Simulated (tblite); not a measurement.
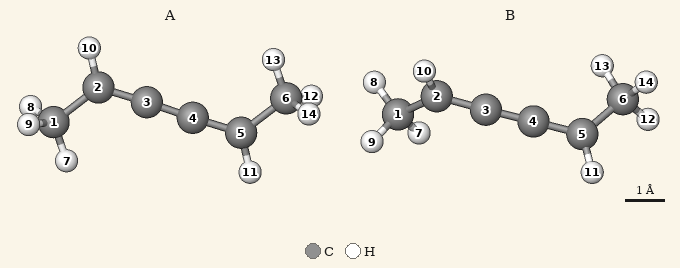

Two geometries of C6H8, drawn at one scale. One is the start of a relaxation, the other its converged end. A ball-and-stick model, seen face on.

These are results of GFN2-xTB geometry optimisation, gas phase in tblite 0.8.0, not measurements. 

Which geometry has the lower energy?

Structure A is the relaxed one. The energy falls by 1.777 eV in 83 geometry steps. The largest move after the best rigid fit is that of H7, 1.18 Å. Largest moves by element: H 1.18 Å, C 0.45 Å. Some distances before and after: C1–H7 1.119 → 1.087 Å, C1–C2 1.464 → 1.495 Å, C1–H8 1.113 → 1.091 Å, C5–C6 1.480 → 1.495 Å. Among the angles between lasting bonds that change: C5–C6–H13 106.5° → 110.9°, C6–C5–H11 120.5° → 116.3°, H7–C1–H9 112.9° → 109.0°. The run took 0.38 s on 1 thread of Arm Neoverse V1, on a shared host.
